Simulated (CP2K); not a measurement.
# Methoxypyrazine: C 1s absorption

The C K edge of one free molecule of methoxypyrazine (C₅H₆N₂O), computed by linear-response time-dependent DFT in CP2K (PBE with 45 % exact exchange, aug-cc-pVDZ basis) at a relaxed geometry; the core level is corrected by the GW2X method. Each line is drawn as a Gaussian of 0.5 eV full width. Dashed lines mark the ionisation thresholds.

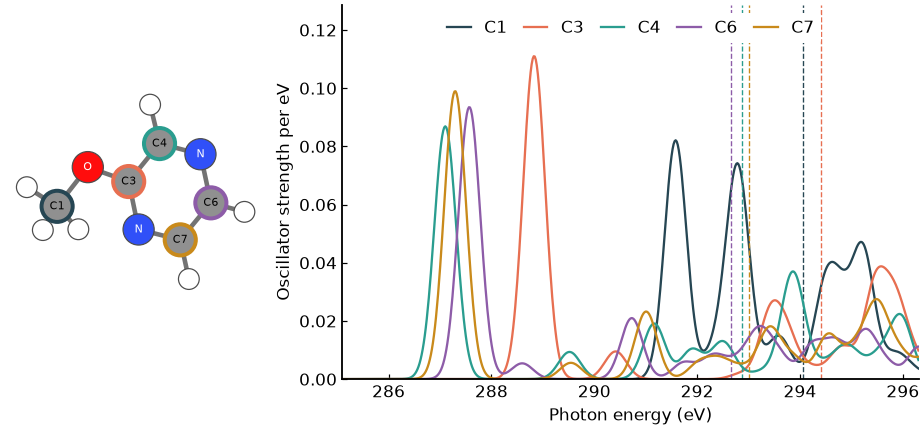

The first maxima lie at 287.1 eV for C4 (bonded to C, N and H), 287.3 eV for C7 (bonded to C, N and H), 287.6 eV for C6 (bonded to C, N and H), 288.8 eV for C3 (bonded to C, N and O) and 291.6 eV for C1 (bonded to O and three H). The level of C3 is the deepest: its ionisation energy, 294.4 eV, exceeds that of C6 by 1.8 eV. C 1s lines computed in this way lie anywhere from about right to 2.5 eV too high, depending on the molecule; vibrations are left out. Above the threshold the continuum is cut into single lines by the finite basis, so their positions mean little.

The run (CP2K, core-level spectrum, PBEh(45%), all-electron, C5H6N2O, 14 atoms, basis aug-cc-pVDZ) took 54 s on 2 threads of Arm Neoverse V2, shared host.
